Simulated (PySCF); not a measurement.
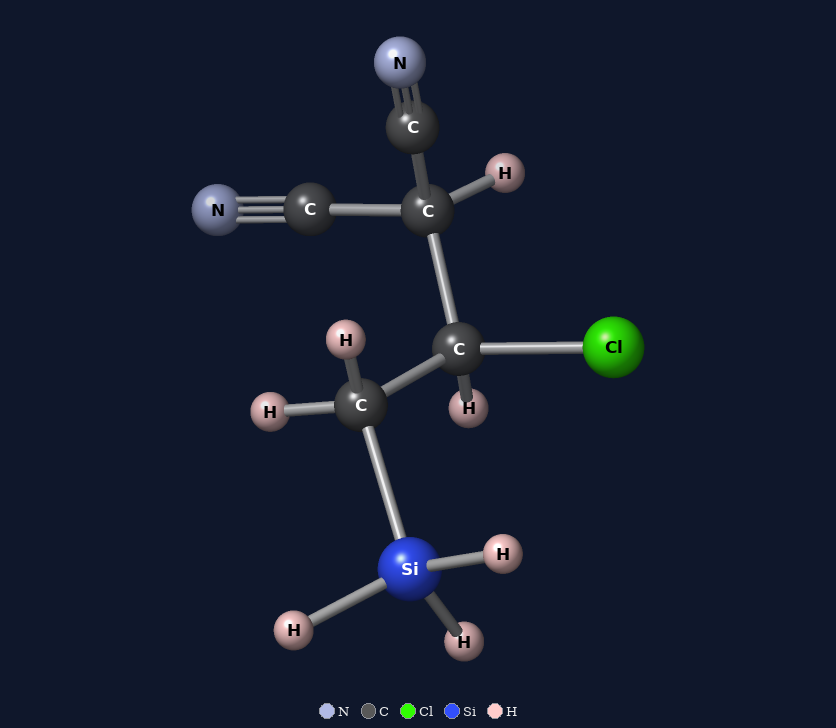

Computed geometry: GFN2-xTB optimisation. No frequency run is at hand to confirm it as a minimum. Method: PBE0/pcSseg-1, gas phase (PySCF 2.14.0).

**Give the HOMO–LUMO gap at this level.**

8.44 eV.

**Give the dipole moment at this level.**

3.14 D.

**Estimate the HOMO energy (Kohn–Sham orbital).**

−9.37 eV.

The geometry is semi-empirical. Around Si such bond lengths and angles can be off by a tenth of an ångström or more and by several degrees, and values that hang on the shape move with them.

The PBE0/pcSseg-1 NMR shielding run behind this (16 atoms in its input) took 97 s of wall time on one thread of Intel Xeon at 2.5 GHz, with a peak memory of 0.91 GiB. The host was shared with other jobs, which can slow a run.
